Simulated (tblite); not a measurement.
## Geometry relaxation, with input and output: C6H16BFSi (part 1 of 3)

- system: C6H16BFSi
- method: GFN2-xTB geometry optimisation, gas phase (tblite 0.8.0)

It belongs to a series of runs on one base structure; here: H on C replaced by C2H5.

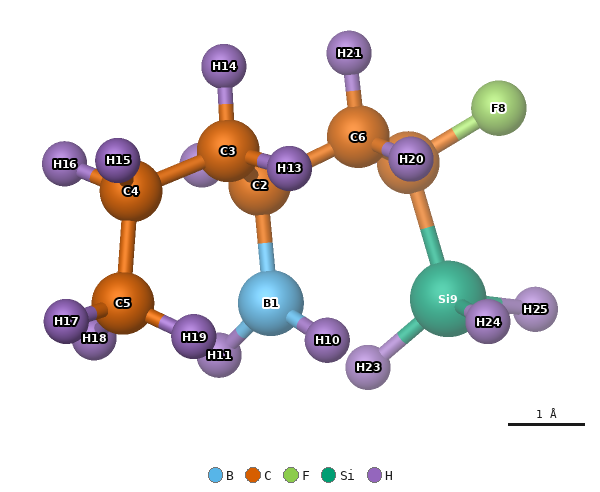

Fig. 1: The starting structure (ball-and-stick view, seen at a tilt; atoms are numbered from 1 in the order of the input). Bond lengths as drawn: B–C 1.58 Å, B–H 1.16 to 1.19 Å, C–C 1.49 to 1.50 Å, C–F 1.41 Å, C–H 1.09 to 1.13 Å, C–Si 1.89 Å and H–Si 1.46 to 1.48 Å.

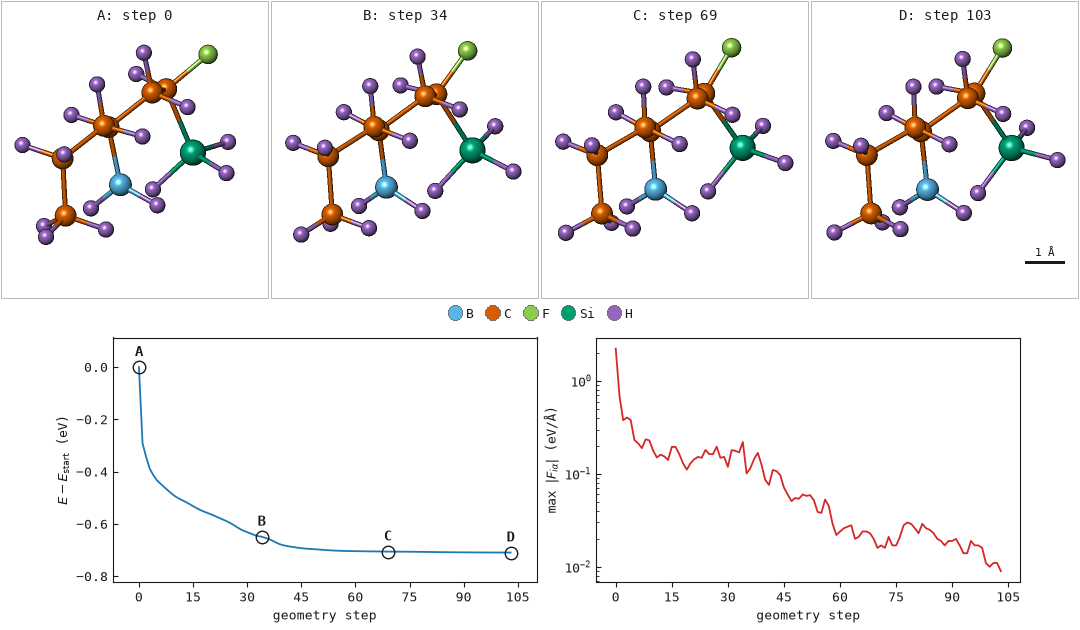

Fig. 2: Frames of the relaxation (ball-and-stick view, seen at a tilt) above the curves, on which the letters mark them (steps are counted from 0).

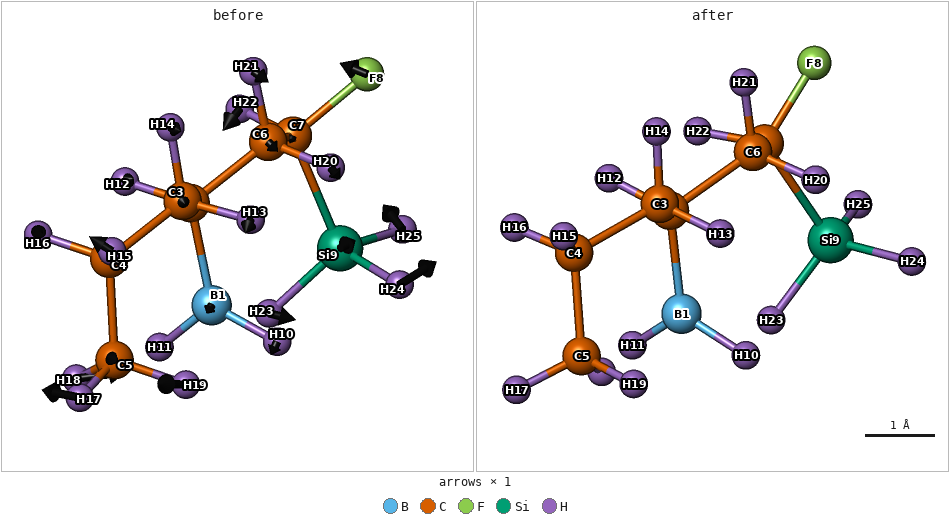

Fig. 3: Before (left) and after (right) the relaxation, at one scale (ball-and-stick view, seen at a tilt). The black arrows give the displacements, at true length. The atom that moves furthest after the best rigid fit is H19 (0.90 Å). By element the largest moves are H 0.90 Å, F 0.47 Å, Si 0.36 Å, C 0.21 Å, B 0.16 Å. Distances before and after: C2–C3 1.491 → 1.544 Å, C3–C4 1.487 → 1.526 Å, C3–H13 1.129 → 1.092 Å, C6–C7 1.490 → 1.525 Å. Among the angles that change: C6–C7–H22 116.1° → 109.5°, H18–C5–H19 113.8° → 108.0°, C6–C7–Si9 111.2° → 116.9°. The energy falls by 0.709 eV in 103 geometry steps. The largest force component goes from 2.2 to 0.009 eV/Å. (Atoms are counted from 1 in the order of the input.)

These pictures come from the run below.

### Input
```
{"job": {"kind": "relax", "xc": "GFN2-xTB", "basis": "xTB"}, "charge": 0, "multiplicity": 1}
B      0.088600    -0.110200     1.096800
C     -0.076400    -0.454900    -0.440300
C     -1.306800     0.219900    -0.945000
C     -2.586600    -0.163400    -0.293000
C     -2.686500     0.081000     1.188200
C      1.070200     0.087500    -1.216400
C      2.433100    -0.390600    -0.851400
F      3.328900     0.258700    -1.720300
Si     2.926200     0.202600     0.873100
H      0.183800     1.001500     1.425600
H      0.049000    -0.960600     1.928000
H     -0.149200    -1.572100    -0.533500
H     -1.179000     1.340100    -0.881300
H     -1.372500    -0.012500    -2.042500
H     -3.421100     0.435200    -0.758000
H     -2.866900    -1.240100    -0.484000
H     -3.773800     0.228300     1.455500
H     -2.326100    -0.811800     1.772100
H     -2.198000     1.025800     1.472900
H      1.056400     1.210600    -1.081900
H      0.898500    -0.119900    -2.300700
H      2.614400    -1.462900    -0.970800
H      2.425700    -0.649400     1.945100
H      2.451700     1.587500     0.990800
H      4.405500     0.293900     0.937600
```

The first line tells a small driver script what to run in tblite; the rest is the geometry in Å.

Run as:
```bash
OMP_NUM_THREADS=1 python <driver script> task.json out
```

### The program's output
```
step      E/eV     max force
  0    -779.95464    2.479
  1    -780.24593    0.785
  2    -780.29815    0.448
  3    -780.34308    0.428
  4    -780.36784    0.387
  5    -780.38737    0.241
  6    -780.40057    0.226
  7    -780.41329    0.249
  8    -780.42545    0.275
  9    -780.43768    0.261
 10    -780.44826    0.196
 11    -780.45649    0.159
 12    -780.46337    0.168
 13    -780.47045    0.191
 14    -780.47805    0.194
 15    -780.48605    0.207
 16    -780.49386    0.209
 17    -780.50085    0.175
 18    -780.50684    0.146
 19    -780.51221    0.128
 20    -780.51761    0.141
 21    -780.52356    0.163
 22    -780.52977    0.176
 23    -780.53582    0.168
 24    -780.54179    0.190
 25    -780.54832    0.177
 26    -780.55611    0.179
 27    -780.56499    0.212
 28    -780.57342    0.192
 29    -780.58016    0.160
 30    -780.58568    0.149
 31    -780.59105    0.183
 32    -780.59652    0.196
 33    -780.60081    0.174
 34    -780.60309    0.241
 35    -780.60730    0.141
 36    -780.61217    0.117
 37    -780.61815    0.155
 38    -780.62527    0.182
 39    -780.63156    0.148
 40    -780.63575    0.108
 41    -780.63844    0.095
 42    -780.64103    0.110
 43    -780.64308    0.126
 44    -780.64525    0.110
 45    -780.64694    0.079
 46    -780.64848    0.064
 47    -780.64924    0.061
 48    -780.65029    0.058
 49    -780.65111    0.059
 50    -780.65217    0.063
 51    -780.65325    0.060
 52    -780.65431    0.069
 53    -780.65519    0.052
 54    -780.65593    0.046
 55    -780.65655    0.040
 56    -780.65709    0.057
 57    -780.65753    0.049
 58    -780.65786    0.029
 59    -780.65811    0.028
 60    -780.65832    0.031
 61    -780.65852    0.032
 62    -780.65873    0.030
 63    -780.65893    0.030
 64    -780.65911    0.022
 65    -780.65926    0.025
 66    -780.65940    0.029
 67    -780.65958    0.029
 68    -780.65978    0.027
 69    -780.65995    0.022
 70    -780.66008    0.019
 71    -780.66018    0.020
 72    -780.66027    0.019
 73    -780.66038    0.024
 74    -780.66047    0.019
 75    -780.66057    0.022
 76    -780.66067    0.025
 77    -780.66081    0.029
 78    -780.66098    0.034
 79    -780.66117    0.029
 80    -780.66135    0.027
 81    -780.66153    0.027
 82    -780.66171    0.029
 83    -780.66192    0.030
 84    -780.66211    0.029
 85    -780.66228    0.028
 86    -780.66242    0.025
 87    -780.66256    0.023
 88    -780.66268    0.022
 89    -780.66279    0.019
 90    -780.66288    0.021
 91    -780.66298    0.020
 92    -780.66308    0.019
 93    -780.66315    0.015
 94    -780.66321    0.014
 95    -780.66328    0.019
 96    -780.66335    0.019
 97    -780.66341    0.017
 98    -780.66347    0.016
 99    -780.66352    0.015
100    -780.66356    0.013
101    -780.66360    0.013
102    -780.66364    0.011
103    -780.66367    0.009
```

### Trajectory as extended XYZ (Å, eV, eV/Å), 20 of the 104 frames kept, from step=0 to step=103
```
25
Properties=species:S:1:pos:R:3:forces:R:3 step=0 energy=-779.95464
B     0.0886   -0.1102    1.0968   -0.1960  -0.4240   0.6480
C    -0.0764   -0.4549   -0.4403    0.2930  -1.4900   1.9600
C    -1.3068    0.2199   -0.9450   -0.2900   1.1090  -1.8400
C    -2.5866   -0.1634   -0.2930   -2.2230  -0.6610  -0.5460
C    -2.6865    0.0810    1.1882   -0.8900  -0.1620   1.2610
C     1.0702    0.0875   -1.2164   -0.0090   1.0990  -1.6320
C     2.4331   -0.3906   -0.8514    0.7600   0.1160   0.2550
F     3.3289    0.2587   -1.7203    0.0090  -0.3100  -0.0510
Si    2.9262    0.2026    0.8731    0.9340   0.5910   0.6860
H     0.1838    1.0015    1.4256   -0.0680   0.0630   0.0850
H     0.0490   -0.9606    1.9280    0.0110   0.3490  -0.3150
H    -0.1492   -1.5721   -0.5335   -0.0420   0.7680  -0.4300
H    -1.1790    1.3401   -0.8813   -0.1010  -0.9500   0.0610
H    -1.3725   -0.0125   -2.0425   -0.1760   0.2520   0.6110
H    -3.4211    0.4352   -0.7580    0.7170  -0.4430   0.0860
H    -2.8669   -1.2401   -0.4840    0.4590   0.8640   0.0210
H    -3.7738    0.2283    1.4555    1.0030  -0.3120  -0.1150
H    -2.3261   -0.8118    1.7721   -0.1510   1.2200  -0.4420
H    -2.1980    1.0258    1.4729    0.0230  -0.6440   0.0160
H     1.0564    1.2106   -1.0819    0.1430  -0.9570  -0.3290
H     0.8985   -0.1199   -2.3007    0.1500   0.2170   0.4030
H     2.6144   -1.4629   -0.9708   -0.2110   0.0120  -0.3220
H     2.4257   -0.6494    1.9451    0.0500  -0.0720  -0.0370
H     2.4517    1.5875    0.9908    0.1410  -0.0690   0.0190
H     4.4055    0.2939    0.9376   -0.3360  -0.1690  -0.0540
25
Properties=species:S:1:pos:R:3:forces:R:3 step=5 energy=-780.38737
B     0.0686   -0.1175    1.1397   -0.0530  -0.0780  -0.0910
C    -0.0772   -0.4671   -0.3923    0.0100  -0.0580  -0.1100
C    -1.3350    0.2157   -0.9631    0.0660   0.1330  -0.0950
C    -2.6507   -0.1665   -0.3053   -0.0550  -0.0690  -0.1360
C    -2.7267    0.0845    1.1909   -0.0420   0.0070   0.1140
C     1.0762    0.0932   -1.2362    0.0310   0.1600  -0.0310
C     2.4669   -0.3691   -0.8341   -0.0330  -0.0260  -0.0460
F     3.3592    0.2259   -1.7361    0.0380  -0.0780   0.0380
Si    2.9795    0.2390    0.9168    0.0520  -0.0410  -0.1940
H     0.1718    1.0034    1.4425   -0.0650   0.0020   0.1270
H     0.0460   -0.9593    1.9435   -0.0330  -0.0140   0.1270
H    -0.1548   -1.5422   -0.5806   -0.0030  -0.0360  -0.0170
H    -1.1924    1.2926   -0.8734   -0.0680   0.1300   0.0660
H    -1.3954   -0.0008   -2.0364   -0.0740  -0.0560   0.0830
H    -3.4307    0.4246   -0.7872   -0.0950  -0.0570  -0.1070
H    -2.8475   -1.2193   -0.4989   -0.1210  -0.1060  -0.0480
H    -3.7639    0.2056    1.4837   -0.1340   0.0030   0.1060
H    -2.3181   -0.7385    1.7628    0.0840  -0.1440   0.0040
H    -2.1882    0.9778    1.4779   -0.0090   0.2060  -0.0620
H     1.0686    1.1773   -1.1237    0.0080   0.1700  -0.0800
H     0.9065   -0.1120   -2.3024    0.0650  -0.1280   0.1430
H     2.5880   -1.4464   -0.9995   -0.0100   0.0090   0.0800
H     2.4392   -0.6539    1.9390    0.0880   0.0140  -0.0100
H     2.4703    1.6022    1.0015    0.1230   0.1160   0.0980
H     4.4291    0.2750    0.9374    0.2310  -0.0570   0.0400
25
Properties=species:S:1:pos:R:3:forces:R:3 step=11 energy=-780.45649
B     0.0440   -0.1374    1.1486    0.0190   0.0420  -0.0360
C    -0.0815   -0.4537   -0.3985   -0.0550   0.0820  -0.0360
C    -1.3583    0.2298   -0.9595    0.0390  -0.0780   0.0510
C    -2.6863   -0.1784   -0.3147    0.0940   0.0000  -0.0520
C    -2.7519    0.0863    1.1896    0.0130  -0.0070  -0.1350
C     1.0846    0.1262   -1.2347   -0.0090  -0.1250   0.0420
C     2.4751   -0.3554   -0.8300   -0.0030   0.0130   0.0730
F     3.3910    0.1816   -1.7449   -0.0800  -0.0190  -0.0590
Si    3.0473    0.2579    0.8992   -0.0240  -0.0240   0.0250
H     0.1357    0.9748    1.4896    0.0050   0.0570   0.0010
H     0.0287   -0.9579    1.9773   -0.0130  -0.1340  -0.0570
H    -0.1528   -1.5294   -0.6157    0.0330   0.1500   0.0430
H    -1.2305    1.3124   -0.8514   -0.0810  -0.1060  -0.0390
H    -1.4289   -0.0035   -2.0279    0.0350   0.1080   0.0410
H    -3.4665    0.3876   -0.8305   -0.0470   0.0400   0.0940
H    -2.8810   -1.2339   -0.5190    0.0340  -0.0160   0.0870
H    -3.7795    0.1894    1.5299   -0.0510  -0.0530  -0.0470
H    -2.2973   -0.7311    1.7420    0.0200   0.0220  -0.0060
H    -2.2236    1.0022    1.4416   -0.0850   0.0180  -0.0470
H     1.0752    1.2202   -1.1746   -0.0210  -0.1210   0.0080
H     0.9317   -0.1530   -2.2821   -0.0270   0.0810  -0.0480
H     2.5620   -1.4419   -0.9742   -0.0420   0.0810   0.1210
H     2.4942   -0.6365    1.9153    0.0470   0.0100   0.0100
H     2.5533    1.6279    1.0440    0.1420   0.0000   0.0130
H     4.5045    0.2400    0.9470    0.0570  -0.0210  -0.0490
25
Properties=species:S:1:pos:R:3:forces:R:3 step=16 energy=-780.49386
B     0.0348   -0.1385    1.1554   -0.0130   0.0220   0.0460
C    -0.0883   -0.4244   -0.3975   -0.0230  -0.0830   0.0570
C    -1.3729    0.2316   -0.9558   -0.0860   0.0610  -0.0540
C    -2.6998   -0.1950   -0.3280   -0.0730  -0.0070   0.0820
C    -2.7696    0.0841    1.1677   -0.0300   0.0190   0.0750
C     1.0831    0.1290   -1.2316   -0.0430   0.1060  -0.0030
C     2.4711   -0.3392   -0.8109   -0.0160  -0.0170  -0.0100
F     3.3715    0.1434   -1.7693   -0.0220  -0.0350  -0.0120
Si    3.1050    0.2662    0.8951    0.0490   0.0570   0.0860
H     0.1139    0.9688    1.5226    0.0460  -0.0180   0.0130
H     0.0137   -0.9973    1.9544    0.0450   0.0340  -0.1230
H    -0.1434   -1.4910   -0.6180   -0.0680  -0.1950   0.0320
H    -1.2855    1.3120   -0.8444    0.0440   0.1170   0.0570
H    -1.4327    0.0285   -2.0254    0.0390  -0.0570  -0.1360
H    -3.4959    0.3697   -0.8231    0.0520  -0.0470  -0.0640
H    -2.8914   -1.2554   -0.5028    0.0590  -0.0070  -0.0650
H    -3.7970    0.1498    1.5249   -0.0110  -0.1030  -0.1010
H    -2.2757   -0.7130    1.7185    0.0440   0.1380   0.0510
H    -2.2902    1.0334    1.3920   -0.0080  -0.0300   0.0450
H     1.0708    1.2174   -1.1984    0.0050   0.1590   0.0560
H     0.9406   -0.1572   -2.2801   -0.0180  -0.0090   0.0100
H     2.5345   -1.4287   -0.8987    0.0190  -0.0930   0.0060
H     2.5502   -0.6241    1.9104   -0.0020  -0.0150   0.0540
H     2.6752    1.6496    1.0807    0.0530   0.0380  -0.0090
H     4.5671    0.2045    0.9287   -0.0410  -0.0360  -0.0920
25
Properties=species:S:1:pos:R:3:forces:R:3 step=22 energy=-780.52977
B     0.0203   -0.1341    1.1504    0.0050  -0.0460   0.0500
C    -0.1174   -0.4131   -0.3979    0.1380   0.0110   0.0230
C    -1.3947    0.2456   -0.9673    0.0930   0.0330  -0.0290
C    -2.7078   -0.2085   -0.3381   -0.0210  -0.0230  -0.0630
C    -2.7921    0.0860    1.1513    0.0020   0.0130   0.0620
C     1.0674    0.1530   -1.2124    0.0480  -0.0290  -0.0100
C     2.4552   -0.3315   -0.7826   -0.0510  -0.0050  -0.0420
F     3.3403    0.0846   -1.7886   -0.0010  -0.0130   0.1150
Si    3.1586    0.2827    0.9059   -0.0260  -0.0310  -0.1510
H     0.1183    0.9561    1.5583    0.0170   0.0030  -0.0320
H     0.0261   -1.0317    1.8965    0.0580  -0.0160   0.1020
H    -0.1670   -1.4917   -0.5996   -0.0430   0.1030  -0.0690
H    -1.3184    1.3266   -0.8253    0.0510   0.0020  -0.0460
H    -1.4267    0.0506   -2.0439   -0.0630   0.0250   0.0250
H    -3.5138    0.3276   -0.8437   -0.0370   0.0110  -0.0570
H    -2.8708   -1.2722   -0.5109    0.0530  -0.0830  -0.0160
H    -3.8271    0.0649    1.4857    0.0020  -0.0260   0.0380
H    -2.2321   -0.6424    1.7306    0.0160  -0.0410  -0.0170
H    -2.3762    1.0645    1.3688   -0.1110   0.1110  -0.0100
H     1.0617    1.2499   -1.1864   -0.0280  -0.1520   0.0850
H     0.9376   -0.1462   -2.2616    0.0070   0.0770   0.0620
H     2.5040   -1.4297   -0.8234   -0.0840   0.0480  -0.0170
H     2.6102   -0.6052    1.9278   -0.0080   0.0390   0.0610
H     2.8198    1.6875    1.1111   -0.0250   0.0220  -0.0120
H     4.6138    0.1509    0.8618    0.0110  -0.0320  -0.0520
25
Properties=species:S:1:pos:R:3:forces:R:3 step=27 energy=-780.56499
B     0.0125   -0.1520    1.1647    0.0640  -0.0190  -0.0300
C    -0.1299   -0.3961   -0.3892   -0.1960  -0.0510  -0.0610
C    -1.3987    0.2690   -0.9741   -0.0680  -0.0020   0.0660
C    -2.7098   -0.2235   -0.3585    0.0720   0.0500   0.0300
C    -2.8195    0.0928    1.1335   -0.0690  -0.0100  -0.1190
C     1.0597    0.1685   -1.1824   -0.0660   0.0380   0.0180
C     2.4285   -0.3332   -0.7535    0.0430  -0.0640   0.0460
F     3.3251    0.0163   -1.7686    0.0510   0.0200  -0.0850
Si    3.2091    0.2955    0.8836    0.0270  -0.0320   0.1610
H     0.1314    0.9310    1.5825   -0.0350   0.0390   0.0120
H     0.0726   -1.0654    1.8882    0.0140  -0.0270   0.1020
H    -0.2117   -1.4622   -0.6159    0.0810  -0.1170  -0.0420
H    -1.3226    1.3482   -0.8258   -0.0430   0.0210  -0.0080
H    -1.4436    0.0825   -2.0531    0.0920   0.0160   0.0680
H    -3.5324    0.2650   -0.8939    0.0590  -0.0090   0.0950
H    -2.8166   -1.3010   -0.5296    0.0490   0.1110   0.1170
H    -3.8454   -0.0464    1.4663   -0.0340  -0.0500   0.0550
H    -2.1810   -0.5603    1.7298    0.0220   0.0830  -0.1270
H    -2.5383    1.1263    1.3381   -0.0450  -0.0950  -0.0990
H     1.0421    1.2546   -1.1243    0.0490   0.1760   0.0340
H     0.9343   -0.1044   -2.2337   -0.0120   0.0250  -0.1000
H     2.4265   -1.4287   -0.7598    0.0010  -0.1150  -0.0080
H     2.6807   -0.5448    1.9603   -0.0010   0.0680   0.0070
H     2.9664    1.7181    1.1279   -0.0530  -0.0550  -0.1000
H     4.6496    0.0741    0.7540   -0.0040   0.0010  -0.0320
25
Properties=species:S:1:pos:R:3:forces:R:3 step=33 energy=-780.60081
B     0.0240   -0.1820    1.1692   -0.0400   0.0210   0.1040
C    -0.1543   -0.3952   -0.3881    0.0890   0.0130   0.0880
C    -1.4055    0.2949   -0.9654   -0.0340  -0.0080  -0.0070
C    -2.7076   -0.2235   -0.3727   -0.0980  -0.0770   0.0240
C    -2.8680    0.0979    1.1024    0.0380   0.0580   0.1180
C     1.0471    0.1972   -1.1476    0.0560   0.0070   0.0020
C     2.4020   -0.3547   -0.7225    0.0540  -0.0080  -0.0190
F     3.3057   -0.0541   -1.7542   -0.0370  -0.0340  -0.0120
Si    3.2577    0.2871    0.8804    0.0090  -0.0130  -0.0210
H     0.1308    0.9026    1.5957   -0.0390  -0.0020  -0.0300
H     0.1300   -1.0879    1.9072   -0.0170   0.0140  -0.0850
H    -0.2275   -1.4584   -0.6473    0.0420   0.0300  -0.0190
H    -1.3381    1.3735   -0.8204    0.0150   0.0440   0.1180
H    -1.4272    0.1194   -2.0423    0.0020  -0.0140  -0.1060
H    -3.5452    0.2116   -0.9211   -0.0160   0.0130  -0.0640
H    -2.7442   -1.3044   -0.5044   -0.0800  -0.1040  -0.0520
H    -3.8625   -0.1803    1.4598    0.1700  -0.0020  -0.0380
H    -2.1186   -0.4456    1.6833   -0.0430   0.0880  -0.0080
H    -2.7218    1.1631    1.2729   -0.0630  -0.0250   0.0290
H     1.0435    1.2848   -1.0423    0.0470  -0.0090   0.0370
H     0.9272   -0.0289   -2.2134    0.0160   0.0410  -0.0110
H     2.3569   -1.4527   -0.7125    0.0030   0.0200  -0.0090
H     2.7375   -0.4677    2.0195    0.0280   0.0080  -0.0060
H     3.0707    1.7257    1.0902   -0.0390  -0.0800  -0.1130
H     4.6764    0.0018    0.6402   -0.0630   0.0210   0.0800
```

Cost: the GFN2-xTB geometry optimisation behind this (25 atoms in its input) took 0.8 s of wall time on one thread of Arm Neoverse V2, with a peak memory of 0.18 GiB. The host was shared, so the time is rough.
